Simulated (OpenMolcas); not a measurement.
# A workflow on triplet BH3S

We compute a single-point energy (UHF/STO-3G), then the energy (CASSCF(2,2)/STO-3G), then a single-point energy (CASPT2(2,2)/STO-3G), then a single-point energy (SC-NEVPT2(2,2)/STO-3G), then the energy (MRCI(2,2)/STO-3G) of triplet BH3S. 

The results are computed with OpenMolcas 26.06.

## Step 1: Starting point

The species is BH3S (5 atoms), meant as a triplet with charge 0. As SMILES of the parent species, `BS`. The coordinates come from a PBE0-D4/def2-TZVP relaxation. That shape belongs to the parent species and isn't relaxed for this state.

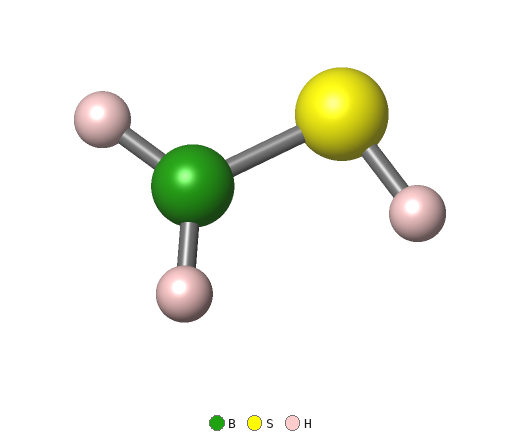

The structure, seen from a chosen angle (boron green, sulfur yellow, hydrogen pink).

## Step 2: A single-point energy at UHF/STO-3G (run 1)

File step1.inp:

```
&GATEWAY
  BASLIB=$CurrDir
  COORD
  5
  angstrom
  B       -0.392100      -0.421000       0.088100
  S        0.161700       1.236900      -0.154300
  H       -1.562900      -0.556400       0.264200
  H        0.367100      -1.337600       0.074200
  H        1.476100       1.004400      -0.313600
  BASIS=STO-3G
  GROUP=NoSym

&SEWARD

&SCF
  UHF
  SPIN=3
  SCRAMBLE=0.25
  PRORBITALS=1 1
```

The basis set STO-3G is read from a file made from the Basis Set Exchange's data (not shown).

The run is started by

```sh
$ export MOLCAS_MEM=1860
$ pymolcas step1.inp > step1.log
```

The program printed:

```text
--- Start Module: gateway ---
[...]
--- Stop Module: gateway /rc=_RC_ALL_IS_WELL_ ---
--- Start Module: seward ---
[...]
      Basis functions           17
--- Stop Module: seward /rc=_RC_ALL_IS_WELL_ ---
--- Start Module: scf ---
[...]
       Convergence after  18 Iterations
[...]
::    Total SCF energy                               -419.1138792594
[...]
      Total spin, S                                     1.0057913049
[...]
      Total electronic charge=   24.000000
      Total            charge=   -0.000000
[...]
      Dipole Moment (debye):
      Origin of the operator (angstrom)=    0.0247    0.7394   -0.0856
                   X=  2.7350E+00               Y=  4.3434E+00               Z= -8.1336E-01           Total=  5.1968E+00
      Quadrupole Moment (debye*angstrom):
[...]
--- Stop Module: scf /rc=_RC_ALL_IS_WELL_ ---
[...]
```

Run time: 1.9 s. Hardware: 1 thread of Arm Neoverse V1, shared host; peak memory 0.37 GiB.

## Step 3: The energy at CASSCF(2,2)/STO-3G (run 2)

File step2.input:

```
* BH3S CASSCF
>>> EXPORT MOLCAS_PRINT=2
&gateway
baslib=$CurrDir
coord
5
angstrom
B       -0.392100      -0.421000       0.088100
S        0.161700       1.236900      -0.154300
H       -1.562900      -0.556400       0.264200
H        0.367100      -1.337600       0.074200
H        1.476100       1.004400      -0.313600
basis=STO-3G
group=NoSym
&seward
&rasscf
fileorb=$CurrDir/step1.UnaOrb
spin=3
nactel=2 0 0
inactive=11
ras2=2
orblisting=Nothing
orbappear=Compact
```

The basis set STO-3G is read from a file made from the Basis Set Exchange's data (not shown).

The run is started by

```sh
$ export MOLCAS_MEM=1860
$ pymolcas step2.input > step2.log
```

The program printed:

```text
--- Start Module: gateway ---
[...]
--- Stop Module: gateway /rc=_RC_ALL_IS_WELL_ ---
--- Start Module: seward ---
[...]
      Basis functions           17
--- Stop Module: seward /rc=_RC_ALL_IS_WELL_ ---
--- Start Module: rasscf ---
[...]
      Number of active orbitals                  2
[...]
      Spin quantum number                      1.0
[...]
      Active orbitals                            2
[...]
      Number of CSFs                             1
[...]
      Number of root(s) required                 1
[...]
      Convergence after  5 iterations
[...]
      printout of CI-coefficients larger than  0.05 for root  1
      energy=    -419.109145
      conf/sym  11     Coeff  Weight
             1  uu   1.00000 1.00000
      Natural orbitals and occupation numbers for root  1
      sym 1:   1.000000   1.000000
      ************************************************************************************************************************
      *                                                    Final results                                                     *
[...]
::    RASSCF root number  1 Total energy:   -419.10914451
[...]
      Total electronic charge=   24.000000
      Total            charge=   -0.000000
[...]
      Dipole Moment (debye):
      Origin of the operator (angstrom)=    0.0247    0.7394   -0.0856
                   X=  2.7370E+00               Y=  4.3572E+00               Z= -8.1500E-01           Total=  5.2096E+00
      Quadrupole Moment (debye*angstrom):
[...]
--- Stop Module: rasscf /rc=_RC_ALL_IS_WELL_ ---
[...]
```

It took 1.7 s on 1 thread of Arm Neoverse V1, shared host; peak memory 0.37 GiB.

## Step 4: A single-point energy at CASPT2(2,2)/STO-3G (run 3)

File step3.input:

```
* BH3S CASPT2

&GATEWAY
 BasLib=$CurrDir
 Coord
 5
 angstrom
 B       -0.392100      -0.421000       0.088100
 S        0.161700       1.236900      -0.154300
 H       -1.562900      -0.556400       0.264200
 H        0.367100      -1.337600       0.074200
 H        1.476100       1.004400      -0.313600
 Basis=STO-3G
 Group=NoSym

&SEWARD

&RASSCF
 FileOrb=$CurrDir/step2.RasOrb
 Spin=3
 Nactel=2 0 0
 Inactive=11
 Ras2=2
 OrbListing=Nothing
 OrbAppear=Compact

&CASPT2
 Imaginary=0.1
 Frozen=6
```

The basis set STO-3G is read from a file made from the Basis Set Exchange's data (not shown).

The run is started by

```sh
$ export MOLCAS_MEM=1860
$ pymolcas step3.input > step3.log
```

The program printed:

```text
--- Start Module: gateway ---
[...]
--- Stop Module: gateway /rc=_RC_ALL_IS_WELL_ ---
[...]
      Basis functions           17
[...]
--- Start Module: rasscf ---
[...]
      Number of active orbitals                  2
[...]
      Spin quantum number                      1.0
[...]
      Active orbitals                            2
[...]
      Number of CSFs                             1
[...]
      Number of root(s) required                 1
[...]
      Convergence after  4 iterations
[...]
      printout of CI-coefficients larger than  0.05 for root  1
      energy=    -419.109145
      conf/sym  11     Coeff  Weight
             1  uu   1.00000 1.00000
      Natural orbitals and occupation numbers for root  1
      sym 1:   1.000000   1.000000
      ************************************************************************************************************************
      *                                                    Final results                                                     *
[...]
::    RASSCF root number  1 Total energy:   -419.10914451
[...]
      Total electronic charge=   24.000000
      Total            charge=   -0.000000
[...]
      Dipole Moment (debye):
      Origin of the operator (angstrom)=    0.0247    0.7394   -0.0856
                   X=  2.7370E+00               Y=  4.3572E+00               Z= -8.1500E-01           Total=  5.2096E+00
      Quadrupole Moment (debye*angstrom):
[...]
--- Stop Module: rasscf /rc=_RC_ALL_IS_WELL_ ---
--- Start Module: caspt2 ---
[...]
      E2 (Variational):          -0.0501130248
      Total energy:            -419.1592575326
[...]
      Reference weight:           0.97741
[...]
::    CASPT2 Root  1     Total energy:   -419.15925753
[...]
--- Stop Module: caspt2 /rc=_RC_ALL_IS_WELL_ ---
[...]
```

Wall time 1.8 s (1 thread of Arm Neoverse V1, shared host); peak memory 0.37 GiB.

## Step 5: The energy at SC-NEVPT2(2,2)/STO-3G (run 4)

File step4.input:

```
* BH3S NEVPT2

&GATEWAY
  BasLib
  $CurrDir
  Coord
  5
  angstrom
  B       -0.392100      -0.421000       0.088100
  S        0.161700       1.236900      -0.154300
  H       -1.562900      -0.556400       0.264200
  H        0.367100      -1.337600       0.074200
  H        1.476100       1.004400      -0.313600
  Basis
  STO-3G
  Group
  NoSym

&SEWARD

&RASSCF
  FileOrb
  $CurrDir/step2.RasOrb
  Spin
  3
  Nactel
  2 0 0
  Inactive
  11
  Ras2
  2
  OrbListing
  Nothing
  OrbAppear
  Compact

&CASPT2
  SC-NEVPT2
  Frozen
  6
```

The basis set STO-3G is read from a file made from the Basis Set Exchange's data (not shown).

The run is started by

```sh
$ export MOLCAS_MEM=1860
$ pymolcas step4.input > step4.log
```

The program printed:

```text
--- Start Module: gateway ---

                                              &GATEWAY

                       available to each process: 1.9 GB of memory, 1 thread

 Basis Set     1 Label: B.STO-3G
 Basis set is read from library:.
 basistype.tbl is not found

 Basis Set     2 Label: S.STO-3G
 Basis set is read from library:.
 basistype.tbl is not found

 Basis Set     3 Label: H.STO-3G
 Basis set is read from library:.
 basistype.tbl is not found

++    Symmetry information:
      ---------------------

[... 225 lines left out ...]
      Note: transformation to natural orbitals
[... 7 lines left out ...]
      Natural orbitals and occupation numbers for root  1
[... 20 lines left out ...]
      Final state energy(ies):
[... 60 lines left out ...]
      Natural orbitals for root   1 are written to the RASORB.1 file
[... 75 lines left out ...]
 Compute H0 matrices for state    1
[... 14 lines left out ...]
--- Stop Module: caspt2 /rc=-6 ---

.########################.
.# Non-zero return code #.
.########################.

    Timing: Wall=1.53 User=1.13 System=0.39
```

It took 1.8 s on 1 thread of Arm Neoverse V1, shared host; peak memory 0.37 GiB.

The job broke off with an error.

## Step 6: The energy at MRCI(2,2)/STO-3G (run 5)

File step5.input:

```
* BH3S MRCI
>>> EXPORT MOLCAS_PRINT=2

&GATEWAY
 BasLib
 $CurrDir
 Coord
 5
 angstrom
 B       -0.392100      -0.421000       0.088100
 S        0.161700       1.236900      -0.154300
 H       -1.562900      -0.556400       0.264200
 H        0.367100      -1.337600       0.074200
 H        1.476100       1.004400      -0.313600
 Basis
 STO-3G
 Group
 NoSym

&SEWARD

&RASSCF
 FileOrb
 $CurrDir/step2.RasOrb
 Spin
 3
 Nactel
 2 0 0
 Inactive
 11
 Ras2
 2
 OrbListing
 Nothing
 OrbAppear
 Compact

&MOTRA
 LumOrb
 Frozen
 6

&GUGA
 Electrons
 12
 Spin
 3
 Inactive
 5
 Active
 2
 CIAll
 1

&MRCI
 SDCI
```

The basis set STO-3G is read from a file made from the Basis Set Exchange's data (not shown).

The run is started by

```sh
$ export MOLCAS_MEM=1860
$ pymolcas step5.input > step5.log
```

The program printed:

```text
--- Start Module: gateway ---
[...]
--- Stop Module: gateway /rc=_RC_ALL_IS_WELL_ ---
[...]
      Basis functions           17
[...]
      Number of active orbitals                  2
[...]
      Spin quantum number                      1.0
[...]
      Active orbitals                            2
[...]
      Number of CSFs                             1
[...]
      Number of root(s) required                 1
[...]
      Convergence after  4 iterations
[...]
      printout of CI-coefficients larger than  0.05 for root  1
      energy=    -419.109145
      conf/sym  11     Coeff  Weight
             1  uu   1.00000 1.00000
      Natural orbitals and occupation numbers for root  1
      sym 1:   1.000000   1.000000
      ************************************************************************************************************************
      *                                                    Final results                                                     *
[...]
::    RASSCF root number  1 Total energy:   -419.10914451
[...]
      Dipole Moment (debye):
      Origin of the operator (angstrom)=    0.0247    0.7394   -0.0856
                   X=  2.7370E+00               Y=  4.3572E+00               Z= -8.1500E-01           Total=  5.2096E+00
      Quadrupole Moment (debye*angstrom):
[...]
--- Start Module: guga ---
[...]
--- Stop Module: guga /rc=_RC_ALL_IS_WELL_ ---
--- Start Module: mrci ---
[...]
       (But an ACPF correction will be computed)
       USE THE DEFAULT ACPF G-VALUE GFAC=  0.16666666666666666
[...]
                      CI ENERGY:  -419.18275848
[...]
                ACPF CORRECTION:    -0.00333877
[...]
      Total electronic charge=   24.000000
      Total            charge=   -0.000000
[...]
     ACPF CORRECTION:     -0.00333877
[...]
  CI State   1     Total energy:   -419.18275848     QDav:     -0.00404319     QACPF:     -0.00333877
[...]
```

It took 1.9 s on 1 thread of Arm Neoverse V1, shared host; peak memory 0.37 GiB.

## Step 7: Summary of results

```
                                                 quantity                value
                          run 1, UHF/STO-3G: total energy        -419.11388 Eh
                         run 1, UHF/STO-3G: dipole moment               5.20 D
    run 1, UHF/STO-3G: HOMO energy (highest over α and β)             -3.48 eV
     run 1, UHF/STO-3G: LUMO energy (lowest over α and β)              1.73 eV
                                  run 1, UHF/STO-3G: ⟨S²⟩                2.017
                  run 2, CASSCF(2,2)/STO-3G: total energy        -419.10914 Eh
run 2, CASSCF(2,2)/STO-3G: dipole moment (CASSCF density)               5.21 D
                  run 3, CASPT2(2,2)/STO-3G: total energy        -419.15926 Eh
run 3, CASPT2(2,2)/STO-3G: dipole moment (CASSCF density)               5.21 D
                    run 5, MRCI(2,2)/STO-3G: total energy        -419.18276 Eh
  run 5, MRCI(2,2)/STO-3G: dipole moment (CASSCF density)               5.21 D
                             run 4, SC-NEVPT2(2,2)/STO-3G  no result (crashed)
```

What this shows: Mulliken charges (run 2, CASSCF(2,2)/STO-3G) run from -0.24 on B1 to +0.44 on S2. Mulliken charges (run 3, CASPT2(2,2)/STO-3G) of the CASSCF density run from -0.24 on B1 to +0.44 on S2. Mulliken charges (run 5, MRCI(2,2)/STO-3G) of the CASSCF density run from -0.24 on B1 to +0.44 on S2. 1 of the 5 runs did not end normally.
